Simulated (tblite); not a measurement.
# Run report: C₉H₁₆O₂, geometry relaxation (part 1 of 2)

C₉H₁₆O₂, computed with GFN2-xTB geometry optimisation, gas phase (tblite 0.8.0).

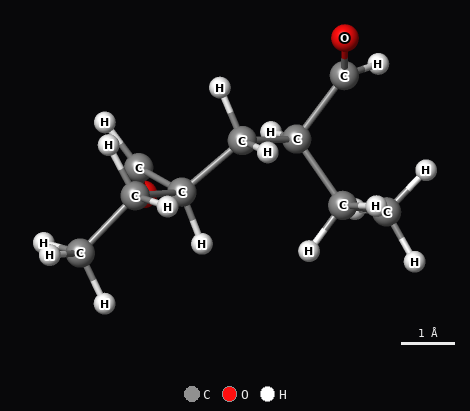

*The structure as given in the input (ball-and-stick view, seen at a tilt).*

Bond lengths as drawn: C–C 1.52 to 1.55 Å, C–H 1.09 to 1.11 Å and C–O 1.22 to 1.23 Å.

The input
```
{"job": {"xc": "GFN2-xTB", "basis": "xTB", "kind": "relax"}, "charge": 0, "multiplicity": 1}
C     -3.161500    -1.026700    -0.869600
C     -1.878700    -0.233400    -1.038500
C     -1.374200     0.390100     0.287600
C     -2.329800     1.523800     0.680100
O     -2.032700     2.705200     0.704400
C      0.052400     0.941900     0.165200
C      1.153200    -0.132300     0.071300
C      1.219400    -0.886600     1.390900
O      0.721200    -2.006700     1.540100
C      2.513700     0.510200    -0.205800
C      3.604000    -0.518800    -0.491000
H     -4.009500    -0.377100    -0.592400
H     -3.071700    -1.797800    -0.093000
H     -3.425300    -1.514700    -1.815500
H     -2.025900     0.548000    -1.786600
H     -1.123900    -0.926400    -1.411100
H     -1.425900    -0.338900     1.098400
H     -3.341800     1.191600     0.993500
H      0.268800     1.583300     1.043500
H      0.120300     1.599600    -0.705500
H      0.923200    -0.842400    -0.719400
H      1.677100    -0.357300     2.236800
H      2.835600     1.146700     0.646600
H      2.429300     1.161100    -1.085500
H      3.786100    -1.153900     0.382500
H      3.327500    -1.154100    -1.332700
H      4.549400    -0.007900    -0.730000
```

The first line tells a small driver script what to run in tblite; the rest is the geometry in Å.

Run as:
```bash
OMP_NUM_THREADS=1 python <driver script> task.json out
```

What the program printed
```
step      E/eV     max force
  0    -966.64216    2.661
  1    -966.67391    3.362
  2    -966.75364    0.302
  3    -966.75943    0.179
  4    -966.76559    0.380
  5    -966.76789    0.207
  6    -966.77005    0.164
  7    -966.77336    0.094
  8    -966.77435    0.089
  9    -966.77562    0.070
 10    -966.77617    0.053
 11    -966.77690    0.062
 12    -966.77754    0.053
 13    -966.77816    0.049
 14    -966.77866    0.047
 15    -966.77912    0.045
 16    -966.77949    0.038
 17    -966.77949    0.038
 18    -966.77962    0.034
 19    -966.77979    0.037
 20    -966.77988    0.030
 21    -966.78012    0.053
 22    -966.78026    0.045
 23    -966.78045    0.039
 24    -966.78067    0.038
 25    -966.78097    0.057
 26    -966.78133    0.076
 27    -966.78178    0.065
 28    -966.78236    0.061
 29    -966.78304    0.055
 30    -966.78356    0.063
 31    -966.78417    0.072
 32    -966.78493    0.069
 33    -966.78585    0.064
 34    -966.78672    0.059
 35    -966.78733    0.037
 36    -966.78768    0.037
 37    -966.78798    0.044
 38    -966.78825    0.072
 39    -966.78846    0.075
 40    -966.78868    0.033
 41    -966.78893    0.030
 42    -966.78913    0.036
 43    -966.78939    0.035
 44    -966.78955    0.031
 45    -966.78970    0.028
 46    -966.78986    0.033
 47    -966.79004    0.035
 48    -966.79020    0.030
 49    -966.79036    0.027
 50    -966.79055    0.033
 51    -966.79082    0.047
 52    -966.79115    0.052
 53    -966.79143    0.037
 54    -966.79167    0.040
 55    -966.79193    0.045
 56    -966.79221    0.071
 57    -966.79257    0.059
 58    -966.79300    0.079
 59    -966.79323    0.062
 60    -966.79359    0.040
 61    -966.79398    0.053
 62    -966.79434    0.049
 63    -966.79463    0.036
 64    -966.79490    0.035
 65    -966.79514    0.034
 66    -966.79529    0.066
 67    -966.79539    0.045
 68    -966.79555    0.027
 69    -966.79587    0.073
 70    -966.79607    0.061
 71    -966.79633    0.033
 72    -966.79653    0.031
 73    -966.79675    0.029
 74    -966.79695    0.026
 75    -966.79713    0.065
 76    -966.79728    0.049
 77    -966.79752    0.037
 78    -966.79782    0.030
 79    -966.79810    0.030
 80    -966.79838    0.031
 81    -966.79867    0.038
 82    -966.79895    0.034
 83    -966.79924    0.037
 84    -966.79945    0.044
 85    -966.79963    0.036
 86    -966.79981    0.045
 87    -966.79997    0.025
 88    -966.80010    0.031
 89    -966.80020    0.024
 90    -966.80029    0.032
 91    -966.80041    0.033
 92    -966.80067    0.036
 93    -966.80088    0.034
 94    -966.80122    0.034
 95    -966.80154    0.035
 96    -966.80186    0.047
 97    -966.80216    0.042
 98    -966.80233    0.051
 99    -966.80255    0.030
100    -966.80267    0.021
101    -966.80282    0.032
102    -966.80289    0.019
103    -966.80299    0.020
104    -966.80306    0.029
105    -966.80314    0.027
106    -966.80321    0.030
107    -966.80329    0.018
108    -966.80338    0.020
109    -966.80349    0.021
110    -966.80363    0.024
111    -966.80377    0.022
112    -966.80387    0.017
113    -966.80395    0.018
114    -966.80403    0.018
115    -966.80410    0.015
116    -966.80417    0.017
117    -966.80424    0.020
118    -966.80432    0.026
119    -966.80442    0.034
120    -966.80453    0.023
121    -966.80465    0.024
122    -966.80478    0.023
123    -966.80491    0.026
124    -966.80505    0.025
125    -966.80518    0.023
126    -966.80530    0.032
127    -966.80545    0.030
128    -966.80558    0.025
129    -966.80569    0.019
130    -966.80579    0.020
131    -966.80590    0.021
132    -966.80602    0.021
133    -966.80613    0.022
134    -966.80623    0.021
135    -966.80632    0.020
136    -966.80642    0.021
137    -966.80653    0.018
138    -966.80662    0.021
139    -966.80670    0.026
140    -966.80678    0.018
141    -966.80688    0.019
142    -966.80699    0.022
143    -966.80710    0.027
144    -966.80720    0.023
145    -966.80728    0.017
146    -966.80734    0.016
147    -966.80738    0.023
148    -966.80742    0.016
149    -966.80745    0.015
150    -966.80747    0.010
151    -966.80749    0.010
152    -966.80750    0.006
153    -966.80752    0.007
154    -966.80753    0.009
155    -966.80755    0.012
156    -966.80758    0.016
157    -966.80761    0.017
158    -966.80765    0.017
159    -966.80770    0.016
160    -966.80777    0.019
161    -966.80784    0.020
162    -966.80792    0.020
163    -966.80800    0.017
164    -966.80807    0.017
165    -966.80812    0.017
166    -966.80816    0.013
167    -966.80818    0.017
168    -966.80821    0.010
169    -966.80823    0.008
170    -966.80824    0.008
171    -966.80825    0.007
172    -966.80826    0.006
173    -966.80827    0.008
174    -966.80828    0.006
175    -966.80829    0.005
176    -966.80830    0.006
177    -966.80831    0.005
178    -966.80832    0.006
179    -966.80833    0.007
180    -966.80834    0.007
181    -966.80835    0.006
182    -966.80836    0.006
183    -966.80838    0.009
184    -966.80840    0.008
185    -966.80841    0.008
186    -966.80842    0.008
187    -966.80843    0.006
188    -966.80844    0.006
189    -966.80846    0.007
190    -966.80847    0.006
191    -966.80847    0.005
192    -966.80848    0.005
193    -966.80849    0.005
194    -966.80850    0.006
195    -966.80850    0.006
196    -966.80850    0.004
```

Trajectory as extended XYZ (Å, eV, eV/Å), 12 frames, from step=0 to step=196
```
27
Properties=species:S:1:pos:R:3:forces:R:3 step=0 energy=-966.64216
C    -3.1615   -1.0267   -0.8696   -0.7590  -0.0350   0.1210
C    -1.8787   -0.2334   -1.0385    0.0870  -0.1530   0.3470
C    -1.3742    0.3901    0.2876   -0.3750   0.7240  -0.1490
C    -2.3298    1.5238    0.6801    0.7270   1.0250   0.0860
O    -2.0327    2.7052    0.7044   -0.4090  -1.5440  -0.0810
C     0.0524    0.9419    0.1652    0.2020   0.2650   0.3810
C     1.1532   -0.1323    0.0713    0.2630   0.0440   0.7160
C     1.2194   -0.8866    1.3909   -1.5030  -2.1580  -0.4040
O     0.7212   -2.0067    1.5401    1.1130   2.2330  -0.1350
C     2.5137    0.5102   -0.2058    0.3600   0.4370   0.0070
C     3.6040   -0.5188   -0.4910    0.3370   0.0170   0.1620
H    -4.0095   -0.3771   -0.5924    0.3690  -0.2560  -0.1300
H    -3.0717   -1.7978   -0.0930    0.0980   0.2320  -0.2760
H    -3.4253   -1.5147   -1.8155    0.0870   0.0770   0.2590
H    -2.0259    0.5480   -1.7866    0.0640   0.0410   0.0700
H    -1.1239   -0.9264   -1.4111    0.1210   0.0930   0.0100
H    -1.4259   -0.3389    1.0984    0.0070  -0.2030  -0.0820
H    -3.3418    1.1916    0.9935    0.1990   0.0300  -0.1620
H     0.2688    1.5833    1.0435   -0.1590  -0.2870  -0.3030
H     0.1203    1.5996   -0.7055   -0.0600  -0.1260  -0.0280
H     0.9232   -0.8424   -0.7194   -0.0740  -0.1000  -0.0830
H     1.6771   -0.3573    2.2368    0.0830   0.0570  -0.0320
H     2.8356    1.1467    0.6466   -0.2990  -0.3280  -0.3880
H     2.4293    1.1611   -1.0855   -0.0580  -0.0350   0.1600
H     3.7861   -1.1539    0.3825   -0.1050   0.0850  -0.1940
H     3.3275   -1.1541   -1.3327    0.0460   0.0620   0.0940
H     4.5494   -0.0079   -0.7300   -0.3610  -0.1990   0.0340
27
Properties=species:S:1:pos:R:3:forces:R:3 step=17 energy=-966.77949
C    -3.1680   -1.0171   -0.8596    0.0010  -0.0060   0.0050
C    -1.8735   -0.2283   -1.0177   -0.0090  -0.0100  -0.0090
C    -1.3636    0.3930    0.2971   -0.0290   0.0140   0.0180
C    -2.2994    1.5077    0.6891   -0.0180   0.0000   0.0000
O    -2.0169    2.6726    0.7122    0.0010   0.0150   0.0350
C     0.0617    0.9413    0.1678   -0.0130   0.0150  -0.0060
C     1.1530   -0.1353    0.0669    0.0170  -0.0040  -0.0050
C     1.1870   -0.8901    1.3664   -0.0090  -0.0220   0.0130
O     0.7277   -1.9822    1.5536    0.0030   0.0200  -0.0190
C     2.5106    0.5163   -0.2123    0.0250  -0.0030   0.0000
C     3.5982   -0.5178   -0.4798   -0.0060   0.0000   0.0030
H    -4.0020   -0.3759   -0.5870    0.0100   0.0040  -0.0140
H    -3.0545   -1.7809   -0.0934    0.0020  -0.0090  -0.0120
H    -3.4143   -1.5075   -1.7992   -0.0050  -0.0010   0.0230
H    -2.0073    0.5636   -1.7579   -0.0060   0.0110  -0.0030
H    -1.1059   -0.9059   -1.3916    0.0130  -0.0150  -0.0170
H    -1.4061   -0.3743    1.0779    0.0060  -0.0030   0.0030
H    -3.3212    1.1693    0.9486    0.0280  -0.0110  -0.0040
H     0.2682    1.5771    1.0319    0.0030   0.0040   0.0150
H     0.1135    1.5779   -0.7170   -0.0100   0.0080  -0.0260
H     0.9105   -0.8320   -0.7401    0.0020  -0.0170   0.0030
H     1.6635   -0.3246    2.1930   -0.0040   0.0140  -0.0080
H     2.7938    1.1352    0.6418    0.0040   0.0160  -0.0020
H     2.4138    1.1727   -1.0796    0.0060  -0.0100  -0.0010
H     3.7509   -1.1538    0.3899   -0.0160   0.0020  -0.0120
H     3.3217   -1.1502   -1.3211    0.0200   0.0040   0.0110
H     4.5388   -0.0244   -0.7154   -0.0150  -0.0180   0.0090
27
Properties=species:S:1:pos:R:3:forces:R:3 step=35 energy=-966.78733
C    -3.1626   -1.0261   -0.8524   -0.0110  -0.0140  -0.0140
C    -1.8803   -0.2217   -1.0291   -0.0200   0.0000  -0.0140
C    -1.3590    0.4071    0.2767   -0.0020  -0.0250  -0.0160
C    -2.2993    1.4862    0.7482    0.0170   0.0160  -0.0070
O    -2.0052    2.6325    0.9414    0.0090  -0.0050   0.0050
C     0.0608    0.9674    0.1250    0.0060   0.0020  -0.0040
C     1.1543   -0.1100    0.0404    0.0150  -0.0030  -0.0060
C     1.1695   -0.8517    1.3481    0.0030  -0.0350   0.0010
O     0.7237   -1.9500    1.5325    0.0020   0.0130  -0.0100
C     2.5238    0.5200   -0.2376    0.0130  -0.0130  -0.0070
C     3.5969   -0.5432   -0.4476    0.0060  -0.0120   0.0130
H    -4.0044   -0.3932   -0.5846    0.0170   0.0040   0.0200
H    -3.0359   -1.7845   -0.0834    0.0060   0.0080   0.0140
H    -3.4117   -1.5277   -1.7841    0.0030  -0.0180  -0.0250
H    -2.0378    0.5624   -1.7730    0.0080   0.0320   0.0170
H    -1.1067   -0.8897   -1.4122   -0.0290   0.0080   0.0030
H    -1.3729   -0.3719    1.0484    0.0240  -0.0170   0.0170
H    -3.3328    1.1320    0.9228    0.0090  -0.0040  -0.0190
H     0.2670    1.6190    0.9773    0.0080   0.0130   0.0010
H     0.1062    1.5848   -0.7738   -0.0180   0.0120  -0.0120
H     0.9179   -0.8169   -0.7599   -0.0160  -0.0100   0.0020
H     1.6125   -0.2720    2.1821    0.0160   0.0320   0.0010
H     2.8033    1.1681    0.5966   -0.0170  -0.0150  -0.0090
H     2.4540    1.1406   -1.1335   -0.0160   0.0150   0.0200
H     3.6689   -1.1922    0.4224    0.0020  -0.0090   0.0090
H     3.3613   -1.1596   -1.3129   -0.0100   0.0030   0.0160
H     4.5686   -0.0833   -0.6132   -0.0250   0.0200   0.0030
27
Properties=species:S:1:pos:R:3:forces:R:3 step=53 energy=-966.79143
C    -3.1615   -1.0336   -0.8489   -0.0190   0.0010   0.0050
C    -1.8985   -0.2033   -1.0412   -0.0190  -0.0050  -0.0110
C    -1.3526    0.4035    0.2633    0.0000  -0.0110  -0.0220
C    -2.2842    1.4678    0.7815    0.0100  -0.0010   0.0060
O    -1.9663    2.5809    1.0937   -0.0010   0.0160   0.0090
C     0.0606    0.9702    0.0874    0.0080   0.0040  -0.0070
C     1.1512   -0.1096    0.0189    0.0110   0.0050   0.0040
C     1.1702   -0.8301    1.3380   -0.0310  -0.0110   0.0160
O     0.7383   -1.9299    1.5433    0.0050  -0.0030  -0.0070
C     2.5236    0.5155   -0.2461    0.0130   0.0040  -0.0080
C     3.5959   -0.5545   -0.4175    0.0030   0.0000  -0.0020
H    -4.0069   -0.4124   -0.5674   -0.0270  -0.0020   0.0000
H    -3.0145   -1.7847   -0.0763    0.0280  -0.0130  -0.0120
H    -3.4144   -1.5415   -1.7768   -0.0010  -0.0010   0.0040
H    -2.0908    0.5994   -1.7572    0.0070   0.0030   0.0030
H    -1.1252   -0.8463   -1.4647   -0.0120   0.0070   0.0040
H    -1.3385   -0.3864    1.0252   -0.0180  -0.0070  -0.0040
H    -3.3349    1.1344    0.8701    0.0040   0.0060  -0.0010
H     0.2727    1.6434    0.9213    0.0010  -0.0020   0.0080
H     0.0924    1.5659   -0.8268    0.0080   0.0080  -0.0120
H     0.9152   -0.8263   -0.7730    0.0050  -0.0030   0.0070
H     1.6031   -0.2246    2.1590    0.0120   0.0020   0.0200
H     2.7834    1.1707    0.5886    0.0140  -0.0010  -0.0080
H     2.4732    1.1301   -1.1465   -0.0150   0.0040  -0.0130
H     3.6356   -1.1943    0.4618    0.0360  -0.0020  -0.0090
H     3.3800   -1.1779   -1.2825   -0.0140  -0.0050   0.0110
H     4.5729   -0.1001   -0.5632   -0.0070   0.0070   0.0180
27
Properties=species:S:1:pos:R:3:forces:R:3 step=71 energy=-966.79633
C    -3.1717   -1.0461   -0.8485    0.0120  -0.0080   0.0040
C    -1.9472   -0.1651   -1.0705    0.0060   0.0010  -0.0030
C    -1.3568    0.4061    0.2302    0.0110  -0.0030  -0.0020
C    -2.2595    1.4639    0.8123    0.0090   0.0080  -0.0030
O    -1.9031    2.5181    1.2595   -0.0120  -0.0190  -0.0060
C     0.0622    0.9595    0.0450    0.0130  -0.0060   0.0040
C     1.1557   -0.1207    0.0224   -0.0010  -0.0160  -0.0100
C     1.1683   -0.8156    1.3563   -0.0170   0.0140   0.0080
O     0.7477   -1.9174    1.5745   -0.0070   0.0050  -0.0100
C     2.5283    0.5048   -0.2485   -0.0050   0.0040   0.0030
C     3.6156   -0.5548   -0.3870   -0.0080  -0.0010   0.0040
H    -4.0287   -0.4681   -0.5117    0.0140  -0.0160   0.0000
H    -2.9576   -1.8123   -0.1070    0.0040  -0.0080   0.0050
H    -3.4437   -1.5422   -1.7774   -0.0190   0.0260  -0.0030
H    -2.1994    0.6568   -1.7447    0.0070   0.0060   0.0040
H    -1.1774   -0.7661   -1.5574    0.0120   0.0090   0.0110
H    -1.3341   -0.4017    0.9740   -0.0110  -0.0050  -0.0020
H    -3.3293    1.1834    0.8122    0.0060   0.0050   0.0020
H     0.2670    1.6580    0.8601    0.0040   0.0030   0.0030
H     0.1065    1.5243   -0.8889   -0.0060  -0.0010   0.0090
H     0.9283   -0.8594   -0.7511   -0.0090  -0.0140  -0.0290
H     1.5907   -0.1955    2.1717    0.0040   0.0170   0.0090
H     2.7766    1.1835    0.5704    0.0120   0.0070   0.0040
H     2.4788    1.0969   -1.1644   -0.0150  -0.0080  -0.0070
H     3.6778   -1.1623    0.5132    0.0020   0.0010   0.0110
H     3.4021   -1.2138   -1.2257    0.0020   0.0010  -0.0020
H     4.5832   -0.0879   -0.5547   -0.0080  -0.0010  -0.0060
```

The GFN2-xTB geometry optimisation behind this (27 atoms in its input) took 1.9 s of wall time on one thread of Arm Neoverse V1. The host was shared with other jobs, which can slow a run.
